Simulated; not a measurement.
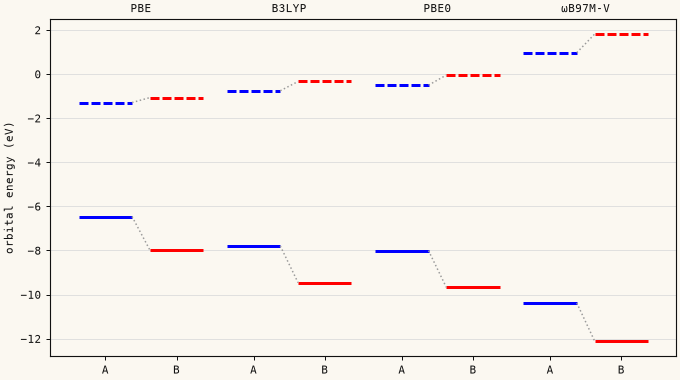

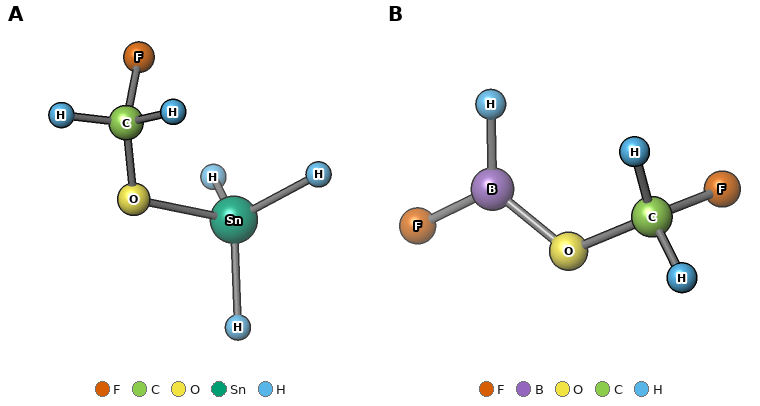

One change: A, CH₅FOSn (SMILES FC[O][SnH3]), becomes B, CH₃BF₂O (SMILES FBOCF). SnH₃ on O is replaced by BHF (bound through B). HOMO (solid) and LUMO (dashed) computed in def2-TZVPP at PBE0-D4/def2-TZVP geometries, both minima by their frequencies, gas phase. Empty levels above zero depend strongly on the basis.

### What does the change do to HOMO and LUMO?

PBE: the HOMO falls by 1.52 eV, the LUMO rises by 0.22 eV, and the separation goes from 5.17 to 6.91 eV. B3LYP: the HOMO falls by 1.67 eV, the LUMO rises by 0.42 eV, and the separation goes from 7.04 to 9.12 eV. PBE0: the HOMO falls by 1.66 eV, the LUMO rises by 0.46 eV, and the separation goes from 7.51 to 9.63 eV. ωB97M-V: the HOMO falls by 1.72 eV, the LUMO rises by 0.84 eV, and the separation goes from 11.35 to 13.91 eV.

### Do the functionals agree on the effect?

They agree on the direction for both levels; the HOMO shift lies between −1.72 and −1.52 eV and the LUMO shift between 0.22 and 0.84 eV, while the separations themselves differ by up to 7.0 eV between functionals.

Note: core potentials past krypton; spin-orbit coupling is left out, and with Sn it can shift these values; one conformer of each flexible molecule.
